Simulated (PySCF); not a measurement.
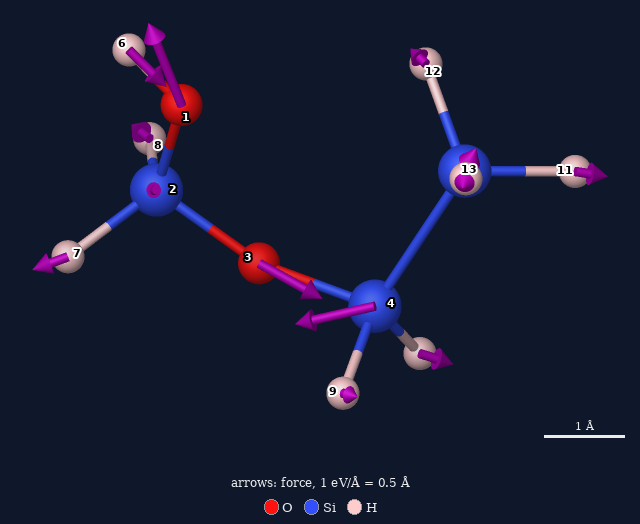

Starting geometry of Si$_{3}$H$_{8}$O$_{2}$ with the computed forces as purple arrows. A ball-and-stick model, seen at a tilt.

The start comes from GFN2-xTB. Its atoms were then displaced at random by about 0.01 Å.

All numbers below come from PBE0-D3(BJ)/def2-SVP geometry optimisation, gas phase (PySCF 2.14.0, density-fitted response routines). 

**Is this structure relaxed? If not, where do the atoms go?**

It isn't relaxed: the largest force vector, on an O atom, is 2.64 eV/Å. The final displacements have little in common with the starting forces (cosine between the two patterns 0.02). Over 15 geometry steps the energy falls by 11.0 kcal/mol. The atom that moves furthest after the best rigid fit is an H atom (0.94 Å). Largest moves by element: H 0.94 Å, O 0.34 Å, Si 0.21 Å. Some distances before and after: Si–Si 2.272 → 2.350 Å, O–Si 1.595 → 1.643 Å, H–Si 1.455 → 1.500 Å, O–Si 1.623 → 1.664 Å. Among the angles between lasting bonds that change: Si–O–Si 151.5° → 139.9°, O–Si–H 99.7° → 107.8°, Si–Si–H 117.9° → 110.0°. Among other motions, groups turn about Si–Si by about 40°.

Time and hardware: the PBE0-D3(BJ)/def2-SVP geometry optimisation behind this (13 atoms in its input) took 91 s on one thread of Arm Neoverse V2, with a peak memory of 0.51 GiB. The host was shared with other jobs, which can slow a run.
